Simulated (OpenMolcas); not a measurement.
**A workflow on C2H6Cl2S2V (V(SMe)2Cl2)**

Aim: a series of 9 runs (ROHF/ANO-RCC-MB, CASSCF(1,5)/ANO-RCC-VDZP, CASPT2(1,5)/ANO-RCC-VDZP, PC-NEVPT2(1,5)/ANO-RCC-VDZP, MC-PDFT[ftPBE](1,5)/ANO-RCC-VDZP, SC-NEVPT2(1,5)/ANO-RCC-VDZP, CASPT2[IPEA 0](1,5)/ANO-RCC-VDZP) of C2H6Cl2S2V (V(SMe)2Cl2). 

Program for the calculation: OpenMolcas 26.06.

## Step 1: The structure to begin with

C2H6Cl2S2V has 13 atoms, charge 0, and is taken as a doublet. SMILES: `C[S][V]([Cl])([Cl])[S]C`. Geometry: a GFN2-xTB relaxation, a rough one for these elements and not checked as a minimum. This is one conformer, not always the lowest.

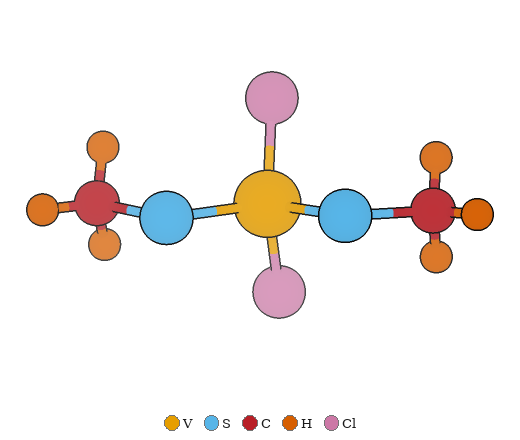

The structure, seen from a chosen angle (vanadium amber, sulfur blue, carbon red, hydrogen orange, chlorine pink).

## Step 2: The energy at ROHF/ANO-RCC-MB (DKH2) (run 1)

File step1.inp:

```
* C2H6Cl2S2V Hartree-Fock
>>> EXPORT MOLCAS_PRINT=2

&GATEWAY
 BASISSET
 V.ANO-RCC-MB....
 V1 -0.138710 -0.002600 -0.100120 angstrom
 End of Basis
 BASISSET
 S.ANO-RCC-MB....
 S2 0.092610 0.022120 2.057400 angstrom
 S7 1.972210 -0.028400 -0.604010 angstrom
 End of Basis
 BASISSET
 C.ANO-RCC-MB....
 C3 -1.644070 0.151910 2.584540 angstrom
 C8 1.881740 -0.149780 -2.416840 angstrom
 End of Basis
 BASISSET
 H.ANO-RCC-MB....
 H4 -2.055950 1.087540 2.206720 angstrom
 H5 -1.661970 0.146890 3.672060 angstrom
 H6 -2.195060 -0.704850 2.197140 angstrom
 H9 1.377330 -1.078720 -2.681740 angstrom
 H10 2.899160 -0.154610 -2.799730 angstrom
 H11 1.341250 0.714870 -2.801250 angstrom
 End of Basis
 BASISSET
 Cl.ANO-RCC-MB....
 Cl12 -0.918490 1.768900 -0.677240 angstrom
 Cl13 -0.950040 -1.773280 -0.636930 angstrom
 End of Basis

&SEWARD
 RELATIVISTIC
 R02E00

&SCF
 UHF
 SPIN
 2
 PRORBITALS
 1 2

&RASSCF
 FILEORB
 $Project.UnaOrb
 SPIN
 2
 NACTEL
 1 0 0
 INACTIVE
 53
 RAS2
 1
 OUTORBITALS
 Canonical
 ORBLISTING
 Nothing
```

On the command line:

```bash
$ export MOLCAS_MEM=1860
$ pymolcas step1.inp > step1.log
```

The program printed:

```text
--- Start Module: gateway ---
[...]
--- Stop Module: gateway /rc=_RC_ALL_IS_WELL_ ---
[...]
      Basis functions           70
[...]
--- Start Module: scf ---
[...]
       Convergence after  69 Iterations
[...]
::    Total SCF energy                              -2746.2898801149
[...]
      Total spin, S                                     0.9576751905
[...]
--- Stop Module: scf /rc=_RC_ALL_IS_WELL_ ---
[...]
--- Start Module: rasscf ---
[...]
      Number of active orbitals                  1
[...]
      Spin quantum number                      0.5
[...]
      Active orbitals                            1
[...]
      Number of CSFs                             1
[...]
      Number of root(s) required                 1
[...]
      Convergence after 25 iterations
[...]
      printout of CI-coefficients larger than  0.05 for root  1
      energy=   -2746.252927
      conf/sym  1     Coeff  Weight
             1  u   1.00000 1.00000
      Natural orbitals and occupation numbers for root  1
      sym 1:   1.000000
      ************************************************************************************************************************
      *                                                    Final results                                                     *
[...]
::    RASSCF root number  1 Total energy:  -2746.25292748
[...]
      Total electronic charge=  107.000000
      Total            charge=   -0.000000
[...]
      Dipole Moment (debye):
      Origin of the operator (angstrom)=   -0.0179   -0.0021   -0.0130
                   X= -1.7253E+00               Y=  1.0221E-02               Z= -1.2214E+00           Total=  2.1139E+00
      Quadrupole Moment (debye*angstrom):
[...]
--- Stop Module: rasscf /rc=_RC_ALL_IS_WELL_ ---
[...]
```

Wall time 27 s (1 thread of Arm Neoverse V2, shared host); peak memory 0.46 GiB.

## Step 3: The excited states at CASSCF(1,5)/ANO-RCC-VDZP (DKH2, RICD fitting, 5 states averaged) (run 2)

File step2.input:

```
&GATEWAY
  BASISSET
  V.ANO-RCC-MB....
  V1 -0.138710 -0.002600 -0.100120 angstrom
  End of Basis
  BASISSET
  S.ANO-RCC-MB....
  S2 0.092610 0.022120 2.057400 angstrom
  S7 1.972210 -0.028400 -0.604010 angstrom
  End of Basis
  BASISSET
  C.ANO-RCC-MB....
  C3 -1.644070 0.151910 2.584540 angstrom
  C8 1.881740 -0.149780 -2.416840 angstrom
  End of Basis
  BASISSET
  H.ANO-RCC-MB....
  H4 -2.055950 1.087540 2.206720 angstrom
  H5 -1.661970 0.146890 3.672060 angstrom
  H6 -2.195060 -0.704850 2.197140 angstrom
  H9 1.377330 -1.078720 -2.681740 angstrom
  H10 2.899160 -0.154610 -2.799730 angstrom
  H11 1.341250 0.714870 -2.801250 angstrom
  End of Basis
  BASISSET
  Cl.ANO-RCC-MB....
  Cl12 -0.918490 1.768900 -0.677240 angstrom
  Cl13 -0.950040 -1.773280 -0.636930 angstrom
  End of Basis

&SEWARD
  RELATIVISTIC=R02E00

&RASSCF
  FILEORB=$CurrDir/step1.RasOrb
  SPIN=2
  NACTEL=1 0 0
  INACTIVE=53
  RAS2=5
  CIROOT=5 5 1
  ORBLISTING=Nothing
>>> COPY $Project.RunFile RUNFIL1
>>> COPY $Project.RasOrb INPORB

&GATEWAY
  BASISSET
  V.ANO-RCC-VDZP....
  V1 -0.138710 -0.002600 -0.100120 angstrom
  End of Basis
  BASISSET
  S.ANO-RCC-VDZP....
  S2 0.092610 0.022120 2.057400 angstrom
  S7 1.972210 -0.028400 -0.604010 angstrom
  End of Basis
  BASISSET
  C.ANO-RCC-VDZP....
  C3 -1.644070 0.151910 2.584540 angstrom
  C8 1.881740 -0.149780 -2.416840 angstrom
  End of Basis
  BASISSET
  H.ANO-RCC-VDZP....
  H4 -2.055950 1.087540 2.206720 angstrom
  H5 -1.661970 0.146890 3.672060 angstrom
  H6 -2.195060 -0.704850 2.197140 angstrom
  H9 1.377330 -1.078720 -2.681740 angstrom
  H10 2.899160 -0.154610 -2.799730 angstrom
  H11 1.341250 0.714870 -2.801250 angstrom
  End of Basis
  BASISSET
  Cl.ANO-RCC-VDZP....
  Cl12 -0.918490 1.768900 -0.677240 angstrom
  Cl13 -0.950040 -1.773280 -0.636930 angstrom
  End of Basis
  RICD

&SEWARD
  RELATIVISTIC=R02E00
>>> COPY $Project.RunFile RUNFIL2

&EXPBAS

&RASSCF
  FILEORB=$Project.ExpOrb
  SPIN=2
  NACTEL=1 0 0
  INACTIVE=53
  RAS2=5
  CIROOT=5 5 1
  ORBLISTING=Nothing
```

On the command line:

```bash
$ export MOLCAS_MEM=1860
$ pymolcas step2.input > step2.log
```

The program printed:

```text
--- Start Module: gateway ---
[...]
      Basis functions           70
[...]
      Number of active orbitals                  5
[...]
      Spin quantum number                      0.5
[...]
      Active orbitals                            5
[...]
      Number of CSFs                             5
[...]
      Number of root(s) required                 5
[...]
      Convergence after 19 iterations
[...]
      Natural orbitals and occupation numbers for root  1
      sym 1:   1.000000   0.000000  -0.000000   0.000000  -0.000000
      Natural orbitals and occupation numbers for root  2
      sym 1:  -0.000000  -0.000000   1.000000   0.000000   0.000000
      Natural orbitals and occupation numbers for root  3
      sym 1:   0.000000  -0.000000  -0.000000  -0.000000   1.000000
[...]
::    RASSCF root number  1 Total energy:  -2746.24830298
::    RASSCF root number  2 Total energy:  -2746.22215526
[...]
      Basis functions          164
[...]
--- Start Module: expbas ---
[...]
      Convergence after 19 iterations
[...]
      Natural orbitals and occupation numbers for root  2
      sym 1:   1.000000   0.000000  -0.000000   0.000000  -0.000000
      Natural orbitals and occupation numbers for root  3
      sym 1:   0.000000   1.000000  -0.000000   0.000000  -0.000000
      Natural orbitals and occupation numbers for root  4
      sym 1:   0.000000   0.000000   1.000000  -0.000000   0.000000
      Natural orbitals and occupation numbers for root  5
      sym 1:  -0.000000   0.000000  -0.000000   1.000000   0.000000
[...]
::    RASSCF root number  2 Total energy:  -2746.58013433
::    RASSCF root number  3 Total energy:  -2746.54365719
::    RASSCF root number  4 Total energy:  -2746.53689985
::    RASSCF root number  5 Total energy:  -2746.53119006
[...]
      Total electronic charge=  107.000000
      Total            charge=   -0.000000
[...]
```

Run time: 72 s. Hardware: 1 thread of Arm Neoverse V2, shared host; peak memory 0.46 GiB.

The roots found:

```
excited state  energy (eV)
            1        0.633
            2        1.626
            3        1.810
            4        1.965
```

Runs 3 to 7 aren't shown in full; the table further down has their settings and results.

## Step 4: A single-point energy at SC-NEVPT2(1,5)/ANO-RCC-VDZP (DKH2, RICD fitting, pt2 variant SC-NEVPT2) (run 8)

File step8.inp:

```
* C2H6Cl2S2V NEVPT2
>>> EXPORT MOLCAS_PRINT=2

&GATEWAY
 BasisSet
 V.ANO-RCC-VDZP....
 V1 -0.138710 -0.002600 -0.100120 angstrom
 End of Basis
 BasisSet
 S.ANO-RCC-VDZP....
 S2 0.092610 0.022120 2.057400 angstrom
 S7 1.972210 -0.028400 -0.604010 angstrom
 End of Basis
 BasisSet
 C.ANO-RCC-VDZP....
 C3 -1.644070 0.151910 2.584540 angstrom
 C8 1.881740 -0.149780 -2.416840 angstrom
 End of Basis
 BasisSet
 H.ANO-RCC-VDZP....
 H4 -2.055950 1.087540 2.206720 angstrom
 H5 -1.661970 0.146890 3.672060 angstrom
 H6 -2.195060 -0.704850 2.197140 angstrom
 H9 1.377330 -1.078720 -2.681740 angstrom
 H10 2.899160 -0.154610 -2.799730 angstrom
 H11 1.341250 0.714870 -2.801250 angstrom
 End of Basis
 BasisSet
 Cl.ANO-RCC-VDZP....
 Cl12 -0.918490 1.768900 -0.677240 angstrom
 Cl13 -0.950040 -1.773280 -0.636930 angstrom
 End of Basis
 RICD

&SEWARD
 Relativistic
 R02E00

&RASSCF
 FileOrb
 $CurrDir/step2.RasOrb
 Spin
 2
 Nactel
 1 0 0
 Inactive
 53
 Ras2
 5
 OrbListing
 Nothing

&CASPT2
 SC-NEVPT2
```

On the command line:

```bash
$ export MOLCAS_MEM=1860
$ pymolcas step8.inp > step8.log
```

The program printed:

```text
--- Start Module: gateway ---
[...]
--- Stop Module: gateway /rc=_RC_ALL_IS_WELL_ ---
[...]
      Basis functions          164
[...]
--- Start Module: rasscf ---
[...]
      Number of active orbitals                  5
[...]
      Spin quantum number                      0.5
[...]
      Active orbitals                            5
[...]
      Number of CSFs                             5
[...]
      Number of root(s) required                 1
[...]
      Convergence after 17 iterations
[...]
      printout of CI-coefficients larger than  0.05 for root  1
      energy=   -2746.608860
      conf/sym  11111     Coeff  Weight
             1  u0000   1.00000 1.00000
      Natural orbitals and occupation numbers for root  1
      sym 1:   1.000000   0.000000   0.000000   0.000000   0.000000
      ************************************************************************************************************************
      *                                                    Final results                                                     *
[...]
::    RASSCF root number  1 Total energy:  -2746.60885975
[...]
      Total electronic charge=  107.000000
      Total            charge=   -0.000000
[...]
      Dipole Moment (debye):
      Origin of the operator (angstrom)=   -0.0179   -0.0021   -0.0130
                   X= -1.4197E+00               Y=  1.0558E-02               Z= -1.0049E+00           Total=  1.7394E+00
      Quadrupole Moment (debye*angstrom):
[...]
--- Stop Module: rasscf /rc=_RC_ALL_IS_WELL_ ---
[...]
--- Start Module: caspt2 ---
[...]
      E2 (Variational):          -1.2857154235
[...]
      E2 (Variational):          -1.2856583305
      Total energy:           -2747.8945180775
[...]
      Reference weight:           0.66232
[...]
::    SC-NEVPT2 Root  1     Total energy:  -2747.89451808
[...]
--- Stop Module: caspt2 /rc=_RC_ALL_IS_WELL_ ---
[...]
```

It took 51 s on 1 thread of Arm Neoverse V2, shared host; peak memory 0.32 GiB.

## Step 5: The vertical excitations at CASPT2[IPEA 0](1,5)/ANO-RCC-VDZP (DKH2, RICD fitting, ipea shift 0 Eh, pt2 variant MS, 5 states averaged) (run 9)

File step9.input:

```
* C2H6Cl2S2V CASPT2
>>> EXPORT MOLCAS_PRINT=2

&GATEWAY
  BasisSet
  V.ANO-RCC-VDZP....
  V1 -0.138710 -0.002600 -0.100120 angstrom
  End of Basis
  BasisSet
  S.ANO-RCC-VDZP....
  S2 0.092610 0.022120 2.057400 angstrom
  S7 1.972210 -0.028400 -0.604010 angstrom
  End of Basis
  BasisSet
  C.ANO-RCC-VDZP....
  C3 -1.644070 0.151910 2.584540 angstrom
  C8 1.881740 -0.149780 -2.416840 angstrom
  End of Basis
  BasisSet
  H.ANO-RCC-VDZP....
  H4 -2.055950 1.087540 2.206720 angstrom
  H5 -1.661970 0.146890 3.672060 angstrom
  H6 -2.195060 -0.704850 2.197140 angstrom
  H9 1.377330 -1.078720 -2.681740 angstrom
  H10 2.899160 -0.154610 -2.799730 angstrom
  H11 1.341250 0.714870 -2.801250 angstrom
  End of Basis
  BasisSet
  Cl.ANO-RCC-VDZP....
  Cl12 -0.918490 1.768900 -0.677240 angstrom
  Cl13 -0.950040 -1.773280 -0.636930 angstrom
  End of Basis
  RICD

&SEWARD
  Relativistic=R02E00

&RASSCF
  FileOrb=$CurrDir/step2.RasOrb
  Spin=2
  Nactel=1 0 0
  Inactive=53
  Ras2=5
  CIRoot=5 5 1
  OrbListing=Nothing

&CASPT2
  Multistate=all
  IPEA=0
  Imaginary=0.2
  Properties
```

On the command line:

```bash
$ export MOLCAS_MEM=1860
$ pymolcas step9.input > step9.log
```

The program printed:

```text
--- Start Module: gateway ---
[...]
--- Stop Module: gateway /rc=_RC_ALL_IS_WELL_ ---
[...]
      Basis functions          164
[...]
--- Start Module: rasscf ---
[...]
      Number of active orbitals                  5
[...]
      Spin quantum number                      0.5
[...]
      Active orbitals                            5
[...]
      Number of CSFs                             5
[...]
      Number of root(s) required                 5
[...]
      Convergence after  4 iterations
[...]
      Natural orbitals and occupation numbers for root  1
      sym 1:   0.000000   0.000000   0.000000   0.000000   1.000000
      Natural orbitals and occupation numbers for root  2
      sym 1:   1.000000   0.000000  -0.000000  -0.000000   0.000000
      Natural orbitals and occupation numbers for root  3
      sym 1:   0.000000   1.000000  -0.000000   0.000000  -0.000000
      Natural orbitals and occupation numbers for root  4
      sym 1:   0.000000  -0.000000   0.000000   1.000000   0.000000
      Natural orbitals and occupation numbers for root  5
      sym 1:   0.000000  -0.000000   1.000000  -0.000000   0.000000
      ************************************************************************************************************************
      *                                                    Final results                                                     *
[...]
::    RASSCF root number  1 Total energy:  -2746.60340888
::    RASSCF root number  2 Total energy:  -2746.58013396
[...]
--- Start Module: caspt2 ---
[...]
      Total electronic charge=  107.000000
      Total            charge=   -0.000000
[...]
::    MS-CASPT2 Root  2     Total energy:  -2747.91342292
::    MS-CASPT2 Root  3     Total energy:  -2747.87423584
::    MS-CASPT2 Root  4     Total energy:  -2747.86736346
::    MS-CASPT2 Root  5     Total energy:  -2747.85501926
[...]
```

Wall time 89 s (1 thread of Arm Neoverse V2, shared host); peak memory 0.35 GiB.

The roots found:

```
excited state  energy (eV)
            1        0.949
            2        2.015
            3        2.202
            4        2.538
```

## Step 6: All runs side by side

```
run                                                                                                                   level  integral approximation       task   energy (Eh)  dipole moment (D) of the reference  wall time
  1                                                                                                  ROHF/ANO-RCC-MB (DKH2)                    none     energy  -2746.252927                                2.11       27 s
  2                                                        CASSCF(1,5)/ANO-RCC-VDZP (DKH2, RICD fitting, 5 states averaged)                    RICD    excited  -2746.603409                                1.51       72 s
  3                                      CASSCF(1,5)/ANO-RCC-VDZP (DKH2, RICD fitting, multiplet size 2, 5 states averaged)                    RICD  magnetism  -2746.603409                                   –       32 s
  4  CASPT2(1,5)/ANO-RCC-VDZP (DKH2, RICD fitting, ipea shift 0.25 Eh, multiplet size 2, pt2 variant MS, 5 states averaged)                    RICD  magnetism  -2747.943104                                   –       84 s
  5                           PC-NEVPT2(1,5)/ANO-RCC-VDZP (DKH2, RICD fitting, pt2 variant QD-PC-NEVPT2, 5 states averaged)                    RICD    excited  -2747.908650                                1.51       61 s
  6                                                MC-PDFT[ftPBE](1,5)/ANO-RCC-VDZP (DKH2, RICD fitting, 5 states averaged)                    RICD    excited  -2750.623438                                1.51       54 s
  7                                       CASPT2(1,5)/ANO-RCC-VDZP (DKH2, RICD fitting, ipea shift 0.25 Eh, pt2 variant SS)                    RICD     energy  -2747.931746                                1.74       56 s
  8                                                 SC-NEVPT2(1,5)/ANO-RCC-VDZP (DKH2, RICD fitting, pt2 variant SC-NEVPT2)                    RICD     energy  -2747.894518                                1.74       51 s
  9               CASPT2[IPEA 0](1,5)/ANO-RCC-VDZP (DKH2, RICD fitting, ipea shift 0 Eh, pt2 variant MS, 5 states averaged)                    RICD    excited  -2747.948295                                1.51       89 s
```

## Step 7: Results

| quantity | value |
| --- | --- |
| run 9, CASPT2[IPEA 0](1,5)/ANO-RCC-VDZP: energy of the lowest of 5 roots | -2747.94830 Eh |
| run 9, CASPT2[IPEA 0](1,5)/ANO-RCC-VDZP: dipole moment (CASSCF density) | 1.51 D |
| run 9, CASPT2[IPEA 0](1,5)/ANO-RCC-VDZP: lowest excitation energy within this active space | 0.95 eV |

What this shows: In run 1 the basis is minimal, so the values are rough. All runs together took 8.8 min, the longest 89 s.
